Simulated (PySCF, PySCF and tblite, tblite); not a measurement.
# dimethyl malonate (C5H8O4): conformers and averaged spectra

Aim: find the conformers of dimethyl malonate (C5H8O4) (`COC(=O)CC(=O)OC`), weigh them, and average their properties.

Programs: PySCF 2.14.0 with density-fitted response routines of our own, and tblite 0.8.0. All values are computed, except where a source is named. Atoms count from 0 throughout.

## 1. The starting structure

17 atoms, charge 0, multiplicity 1; geometry from: MMFF94s geometry.

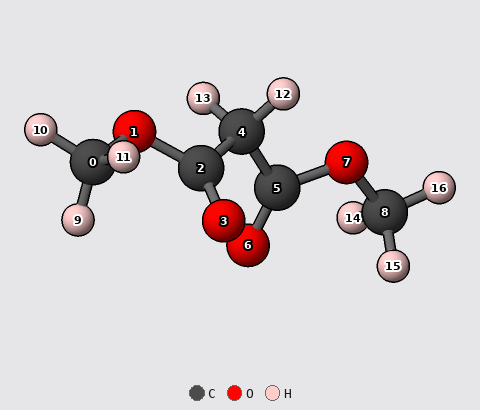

The starting geometry (carbon dark grey, oxygen red, hydrogen pink), atoms numbered.

## 2. GFN2-xTB relaxation, conformer 1

Job settings and geometry (Å):

```
{"job": {"xc": "GFN2-xTB", "basis": "xTB", "kind": "relax"}, "charge": 0, "multiplicity": 1}
C     -3.464600    -0.572700    -0.137800
O     -2.374200     0.248200     0.255100
C     -1.158000    -0.404000     0.241800
O     -1.013500    -1.572200    -0.056600
C     -0.080500     0.518100     0.699800
C      1.167500     0.358500    -0.112500
O      1.214900     0.247500    -1.330900
O      2.271200     0.442100     0.707200
C      3.516100     0.309800     0.016000
H     -3.337200    -0.930700    -1.156700
H     -4.379100     0.044500    -0.109000
H     -3.605900    -1.410700     0.557100
H      0.102800     0.307700     1.760100
H     -0.388600     1.564500     0.598600
H      3.638600     1.147900    -0.688800
H      3.569000    -0.650100    -0.487200
H      4.314500     0.363800     0.759700
```

Launch:

```bash
OMP_NUM_THREADS=1 python ens_run.py task.json out
```

One launch serves the whole session.

Log:

```text
step      E/eV     max force
  0    -845.05807    2.364
  1    -845.14699    2.635
  2    -845.19998    0.456
  3    -845.20997    0.233
  4    -845.21796    0.192
  5    -845.22574    0.304
  6    -845.22937    0.259
  7    -845.23135    0.091
  8    -845.23228    0.080
  9    -845.23326    0.072
 10    -845.23387    0.065
 11    -845.23449    0.056
 12    -845.23504    0.076
 13    -845.23584    0.094
 14    -845.23673    0.092
 15    -845.23745    0.074
 16    -845.23794    0.072
 17    -845.23840    0.070
 18    -845.23900    0.089
 19    -845.23977    0.103
 20    -845.24067    0.099
 21    -845.24162    0.088
 22    -845.24265    0.071
 23    -845.24371    0.081
 24    -845.24469    0.075
 25    -845.24551    0.073
 26    -845.24627    0.077
 27    -845.24708    0.066
 28    -845.24796    0.072
 29    -845.24890    0.082
 30    -845.24981    0.071
 31    -845.25061    0.063
 32    -845.25120    0.051
 33    -845.25153    0.105
 34    -845.25184    0.056
 35    -845.25215    0.042
 36    -845.25284    0.041
 37    -845.25323    0.062
 38    -845.25403    0.080
 39    -845.25490    0.082
 40    -845.25618    0.093
 41    -845.25774    0.094
 42    -845.25922    0.096
 43    -845.26007    0.079
 44    -845.26058    0.067
 45    -845.26104    0.057
 46    -845.26144    0.050
 47    -845.26188    0.068
 48    -845.26247    0.089
 49    -845.26241    0.256
 50    -845.26432    0.105
 51    -845.26552    0.093
 52    -845.26992    0.138
 53    -845.27133    0.121
 54    -845.27534    0.161
 55    -845.27650    0.442
 56    -845.27979    0.162
 57    -845.28161    0.121
 58    -845.28387    0.085
 59    -845.28492    0.079
 60    -845.28566    0.072
 61    -845.28629    0.092
 62    -845.28666    0.050
 63    -845.28680    0.062
 64    -845.28694    0.031
 65    -845.28694    0.031
 66    -845.28699    0.028
 67    -845.28712    0.034
 68    -845.28717    0.044
 69    -845.28722    0.018
 70    -845.28727    0.022
 71    -845.28732    0.024
 72    -845.28736    0.022
 73    -845.28738    0.021
 74    -845.28740    0.012
 75    -845.28741    0.008
 76    -845.28742    0.009
 77    -845.28742    0.008
 78    -845.28743    0.009
 79    -845.28744    0.009
 80    -845.28745    0.009
 81    -845.28747    0.008
 82    -845.28748    0.007
 83    -845.28749    0.008
 84    -845.28750    0.007
 85    -845.28751    0.006
 86    -845.28751    0.006
 87    -845.28752    0.006
 88    -845.28753    0.005
 89    -845.28753    0.005
 90    -845.28754    0.006
 91    -845.28755    0.007
 92    -845.28756    0.007
 93    -845.28757    0.007
 94    -845.28758    0.006
 95    -845.28759    0.007
 96    -845.28760    0.009
 97    -845.28761    0.008
 98    -845.28762    0.006
 99    -845.28762    0.006
100    -845.28763    0.007
101    -845.28763    0.005
102    -845.28763    0.005
103    -845.28764    0.005
104    -845.28764    0.006
105    -845.28765    0.009
106    -845.28766    0.009
107    -845.28767    0.010
108    -845.28768    0.007
109    -845.28769    0.007
110    -845.28770    0.009
111    -845.28772    0.009
112    -845.28773    0.007
113    -845.28773    0.007
114    -845.28774    0.007
115    -845.28775    0.009
116    -845.28777    0.011
117    -845.28779    0.013
118    -845.28782    0.014
119    -845.28786    0.017
120    -845.28790    0.018
121    -845.28795    0.019
122    -845.28800    0.017
123    -845.28804    0.015
124    -845.28808    0.018
125    -845.28813    0.020
126    -845.28818    0.020
127    -845.28817    0.035
128    -845.28826    0.022
129    -845.28830    0.018
130    -845.28843    0.020
131    -845.28847    0.019
132    -845.28853    0.022
133    -845.28856    0.025
134    -845.28860    0.027
135    -845.28866    0.046
136    -845.28872    0.020
137    -845.28877    0.018
138    -845.28880    0.014
139    -845.28884    0.016
140    -845.28887    0.014
141    -845.28889    0.013
142    -845.28892    0.011
143    -845.28894    0.018
144    -845.28897    0.022
145    -845.28899    0.015
146    -845.28900    0.016
147    -845.28901    0.004
148    -845.28901    0.004
```

Relaxing gained 0.231 eV and moved the atoms by 0.61 Å on average (rms).

**GFN2-xTB relaxation, conformer 2**

Job settings and geometry (Å):

```
{"job": {"xc": "GFN2-xTB", "basis": "xTB", "kind": "relax"}, "charge": 0, "multiplicity": 1}
C     -2.586000     0.126600     1.002300
O     -1.450700    -0.407300     0.338500
C     -1.179900     0.133800    -0.867300
O     -1.879600     0.999900    -1.421000
C      0.001800    -0.496900    -1.505200
C      1.186500    -0.613400    -0.617000
O      1.882900    -1.617600    -0.533900
O      1.450200     0.564200     0.034300
C      2.594300     0.519400     0.884600
H     -2.698000    -0.364100     1.978800
H     -3.500700    -0.073100     0.416800
H     -2.474100     1.200800     1.172200
H      0.294300     0.095800    -2.376400
H     -0.286600    -1.493000    -1.860000
H      3.491900     0.341200     0.301300
H      2.460200    -0.234100     1.675200
H      2.686400     1.503600     1.366800
```

Log:

```text
step      E/eV     max force
  0    -845.06362    3.120
  1    -845.11236    4.044
  2    -845.23088    0.471
  3    -845.24074    0.261
  4    -845.25475    0.431
  5    -845.25955    0.410
  6    -845.26383    0.147
  7    -845.26575    0.086
  8    -845.26649    0.100
  9    -845.26716    0.065
 10    -845.26745    0.048
 11    -845.26766    0.053
 12    -845.26791    0.054
 13    -845.26824    0.043
 14    -845.26860    0.061
 15    -845.26898    0.070
 16    -845.26938    0.054
 17    -845.26979    0.052
 18    -845.27023    0.061
 19    -845.27068    0.061
 20    -845.27117    0.066
 21    -845.27171    0.052
 22    -845.27228    0.054
 23    -845.27282    0.049
 24    -845.27325    0.055
 25    -845.27354    0.042
 26    -845.27373    0.030
 27    -845.27373    0.030
 28    -845.27381    0.027
 29    -845.27404    0.036
 30    -845.27414    0.043
 31    -845.27429    0.039
 32    -845.27453    0.026
 33    -845.27463    0.027
 34    -845.27487    0.050
 35    -845.27502    0.050
 36    -845.27517    0.031
 37    -845.27531    0.031
 38    -845.27546    0.039
 39    -845.27559    0.035
 40    -845.27566    0.017
 41    -845.27569    0.010
 42    -845.27572    0.014
 43    -845.27574    0.014
 44    -845.27577    0.013
 45    -845.27579    0.014
 46    -845.27584    0.017
 47    -845.27593    0.026
 48    -845.27606    0.039
 49    -845.27623    0.042
 50    -845.27638    0.031
 51    -845.27650    0.030
 52    -845.27660    0.029
 53    -845.27669    0.026
 54    -845.27676    0.028
 55    -845.27680    0.017
 56    -845.27681    0.009
 57    -845.27682    0.006
 58    -845.27682    0.006
 59    -845.27683    0.007
 60    -845.27683    0.006
 61    -845.27684    0.005
 62    -845.27684    0.004
 63    -845.27684    0.005
 64    -845.27685    0.004
 65    -845.27685    0.004
```

The energy fell by 0.213 eV, and the atoms moved 0.10 Å (root mean square).

## 3. DFT optimisation, start 1: PBE0-D3(BJ)/def2-SVP

Job settings and geometry (Å):

```
{"job": {"kind": "geom", "xc": "PBE0", "basis": "def2-SVP", "d3": "d3bj", "grid": 1, "maxiter": 40}, "charge": 0, "multiplicity": 1}
C     -3.097922    -0.736703    -0.452201
O     -2.142827     0.204521     0.023359
C     -1.093873    -0.285690     0.678239
O     -0.657192    -1.394316     0.535915
C     -0.512863     0.760895     1.617056
C      0.728414     1.318072     0.936445
O      0.716785     2.113935     0.038349
O      1.828689     0.787924     1.463479
C      3.023524     1.552269     1.352154
H     -2.707819    -1.252048    -1.331888
H     -3.985839    -0.166077    -0.711775
H     -3.320849    -1.473355     0.321947
H     -0.225756     0.290287     2.555279
H     -1.240310     1.557809     1.757943
H      2.828308     2.596944     1.601513
H      3.409037     1.495662     0.332480
H      3.733280     1.113903     2.048857
```

Log:

```text
step      E/eV     max force
  0    -13478.98000   1.0783
  1    -13479.15252   0.4806
  2    -13479.22501   0.4852
  3    -13479.24180   1.0309
  4    -13479.23518   0.8558
  5    -13479.26078   0.4606
  6    -13479.27581   0.5459
  7    -13479.28429   0.6473
  8    -13479.29255   0.3350
  9    -13479.29548   0.8272
 10    -13479.29814   0.4866
 11    -13479.29251   0.5782
 12    -13479.30788   0.4360
 13    -13479.30010   0.6288
 14    -13479.31036   0.2439
 15    -13479.31290   0.2606
 16    -13479.31449   0.3026
 17    -13479.31640   0.1937
 18    -13479.31868   0.0780
 19    -13479.32084   0.1144
 20    -13479.32074   0.2100
 21    -13479.32300   0.1736
 22    -13479.28884   0.7456
 23    -13479.32301   0.3736
 24    -13479.32438   0.1597
 25    -13479.32521   0.2072
 26    -13479.32585   0.0528
 27    -13479.32600   0.0871
 28    -13479.32627   0.0307
 29    -13479.32637   0.0388
 30    -13479.32645   0.0255
 31    -13479.32644   0.0112
```

It took 5.5 min on 1 thread of Arm Neoverse V2, shared host; peak memory 0.64 GiB.

The energy fell by 0.346 eV, and the atoms moved 0.37 Å (root mean square).

## 4. DFT optimisation, start 2: PBE0-D3(BJ)/def2-SVP

Job settings and geometry (Å):

```
{"job": {"kind": "geom", "xc": "PBE0", "basis": "def2-SVP", "d3": "d3bj", "grid": 1, "maxiter": 40}, "charge": 0, "multiplicity": 1}
C     -2.529889     0.110650     1.018850
O     -1.444139    -0.429426     0.275770
C     -1.173150     0.162689    -0.888727
O     -1.407332     1.313023    -1.132472
C     -0.539541    -0.823852    -1.854153
C      0.626985    -1.543285    -1.199654
O      0.787077    -2.731484    -1.189220
O      1.462970    -0.667212    -0.639610
C      2.824342    -1.067947    -0.546129
H     -2.549612    -0.428274     1.962242
H     -3.466470    -0.032176     0.476437
H     -2.378926     1.178584     1.186420
H     -0.188947    -0.273960    -2.728386
H     -1.276956    -1.567843    -2.157731
H      3.254311    -1.178817    -1.543442
H      2.902286    -2.021484    -0.020713
H      3.334824    -0.282181     0.004139
```

Log:

```text
step      E/eV     max force
  0    -13479.05970   0.8897
  1    -13479.18652   0.4937
  2    -13479.26432   0.7814
  3    -13479.30082   0.5563
  4    -13479.31295   0.7902
  5    -13479.31497   0.5606
  6    -13479.32257   0.7284
  7    -13479.33646   0.5697
  8    -13479.32920   1.0680
  9    -13479.34803   0.2699
 10    -13479.34733   0.2581
 11    -13479.35061   0.4555
 12    -13479.35357   0.4659
 13    -13479.35380   0.3876
 14    -13479.35697   0.2685
 15    -13479.36115   0.1696
 16    -13479.36233   0.1017
 17    -13479.36282   0.0573
 18    -13479.36344   0.0717
 19    -13479.36409   0.0700
 20    -13479.36471   0.1128
 21    -13479.36545   0.0685
 22    -13479.36575   0.0651
 23    -13479.36564   0.1134
 24    -13479.36605   0.0428
 25    -13479.36615   0.0166
```

Run time: 4.6 min. Hardware: 1 thread of Arm Neoverse V2, shared host; peak memory 0.66 GiB.

The energy fell by 0.306 eV, and the atoms moved 0.44 Å (root mean square).

## 5. DFT optimisation, start 3: PBE0-D3(BJ)/def2-SVP

Job settings and geometry (Å):

```
{"job": {"kind": "geom", "xc": "PBE0", "basis": "def2-SVP", "d3": "d3bj", "grid": 1, "maxiter": 40}, "charge": 0, "multiplicity": 1}
C      3.295696    -0.463962     0.395411
O      2.308666     0.344869    -0.247651
C      1.040538    -0.155530    -0.167035
O      0.630888    -0.871484     0.734904
C      0.253435     0.295879    -1.355137
C     -1.192519     0.510500    -1.045059
O     -2.092132    -0.227157    -1.426774
O     -1.366200     1.650018    -0.319370
C     -2.495691     1.615748     0.554244
H      4.265963     0.025423     0.273796
H      3.344862    -1.452257    -0.072266
H      3.082601    -0.550047     1.465490
H      0.326365    -0.468017    -2.136787
H      0.667615     1.230150    -1.748892
H     -2.524031     2.558079     1.108252
H     -2.401819     0.794831     1.272126
H     -3.421588     1.524254    -0.022059
```

Log:

```text
step      E/eV     max force
  0    -13478.96389   2.3294
  1    -13479.17925   1.2484
  2    -13479.29149   0.5305
  3    -13479.31090   0.4072
  4    -13479.31941   0.5300
  5    -13479.32812   0.4866
  6    -13479.33250   0.2258
  7    -13479.33556   0.1799
  8    -13479.33831   0.1751
  9    -13479.34058   0.1706
 10    -13479.34245   0.1238
 11    -13479.34498   0.1359
 12    -13479.34552   0.2055
 13    -13479.34829   0.1891
 14    -13479.34784   0.1280
 15    -13479.34927   0.1204
 16    -13479.34972   0.1338
 17    -13479.35030   0.0681
 18    -13479.35035   0.0713
 19    -13479.35040   0.0641
 20    -13479.35043   0.0369
 21    -13479.34991   0.0882
 22    -13479.35040   0.0635
 23    -13479.35038   0.0150
```

It took 4.2 min on 1 thread of Arm Neoverse V2, shared host; peak memory 0.65 GiB.

Gain 0.386 eV; displacement 0.31 Å root mean square.

## 6. DFT optimisation, start 4: PBE0-D3(BJ)/def2-SVP

Job settings and geometry (Å):

```
{"job": {"kind": "geom", "xc": "PBE0", "basis": "def2-SVP", "d3": "d3bj", "grid": 1, "maxiter": 40}, "charge": 0, "multiplicity": 1}
C     -3.472706    -0.569624    -0.135181
O     -2.368855     0.243825     0.266567
C     -1.166765    -0.400232     0.240178
O     -0.905518    -1.362954    -0.468014
C     -0.245310     0.186171     1.261729
C      1.159605     0.298803     0.761687
O      1.477091     0.694361    -0.351576
O      2.038700    -0.028693     1.751872
C      3.303966     0.626583     1.645558
H     -3.332479    -0.929396    -1.159358
H     -4.375605     0.046511    -0.105564
H     -3.601711    -1.407337     0.557203
H     -0.291037    -0.455277     2.148166
H     -0.571579     1.192160     1.546073
H      3.182281     1.709945     1.742092
H      3.790114     0.372527     0.698376
H      3.937202     0.274739     2.464672
```

Log:

```text
step      E/eV     max force
  0    -13478.94664   2.3369
  1    -13479.17717   0.8513
  2    -13479.24316   0.5040
  3    -13479.26213   0.7962
  4    -13479.29579   0.3950
  5    -13479.28934   0.6567
  6    -13479.30450   0.2008
  7    -13479.30605   0.3985
  8    -13479.31542   0.1974
  9    -13479.31737   0.2076
 10    -13479.31978   0.2686
 11    -13479.32184   0.2538
 12    -13479.32325   0.1078
 13    -13479.32451   0.1097
 14    -13479.32512   0.0685
 15    -13479.32530   0.0778
 16    -13479.32547   0.0316
 17    -13479.32537   0.0659
 18    -13479.32549   0.0110
```

Run time: 3.4 min. Hardware: 1 thread of Arm Neoverse V2, shared host; peak memory 0.63 GiB.

The energy fell by 0.379 eV, and the atoms moved 0.47 Å (root mean square).

(Continued in part 2 of 3.)
